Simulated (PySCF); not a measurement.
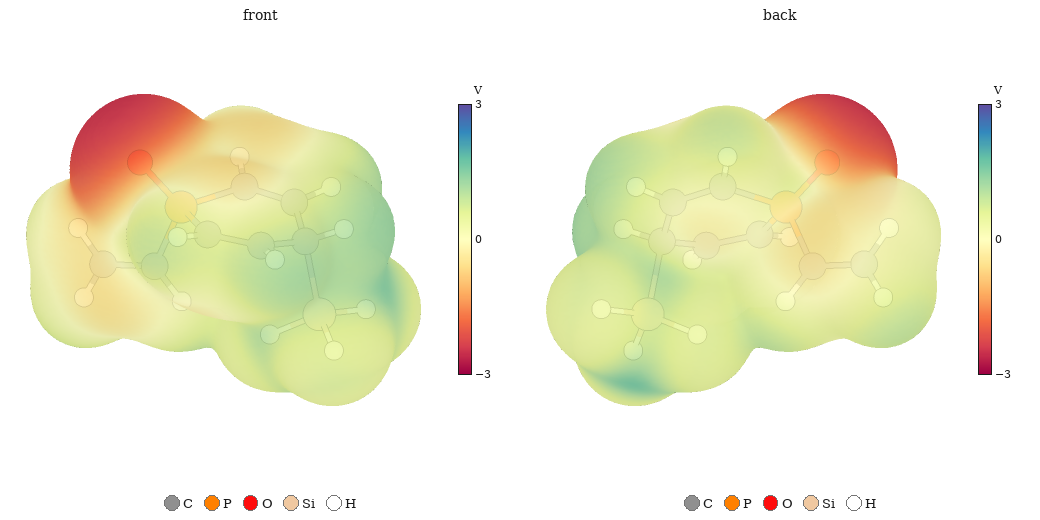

The picture shows: C7H11OPSi. The electrostatic potential painted on the density surface at 0.002 e/bohr³, seen from the front and from behind; the colour scale runs from red (negative) to blue (positive).

Geometry: GFN2-xTB.

Theory: PBE0/pcSseg-1, SCF density, gas phase, non-relativistic in PySCF.

```xyz
21

C     3.3259    0.8321   -0.0888
C     2.0250    0.6276   -0.1961
P     1.2035   -0.3946    1.0646
O     2.1331   -0.8866    2.0897
C     0.3200   -1.6836    0.1657
C    -0.9743   -1.5986   -0.1184
C    -1.8459   -0.4330    0.1572
Si   -2.0206    0.6151   -1.4564
C    -1.4108    0.4532    1.2615
C    -0.1645    0.5943    1.6978
H     3.8630    0.3915    0.7367
H     3.8929    1.4240   -0.7902
H     1.4297    1.0394   -0.9973
H     0.8898   -2.5818   -0.0330
H    -1.4705   -2.4288   -0.6089
H    -2.8559   -0.7951    0.3765
H    -2.9620    1.6977   -1.1736
H    -2.5433   -0.2700   -2.4964
H    -0.7160    1.1474   -1.8347
H    -2.2061    1.0315    1.7189
H     0.0780    1.2355    2.5350
```

Describe the electrostatic potential map.

The most negative region (about −2.5 V) lies over O4, the most positive (about +1.5 V) over Si8. O4 is a likely acceptor of a hydrogen bond.

Cost: the PBE0/pcSseg-1 NMR shielding run behind this (21 atoms in its input) took 69 s of wall time on one thread of Arm Neoverse V1, with a peak memory of 1.1 GiB. The host was shared with other jobs, which can slow a run.
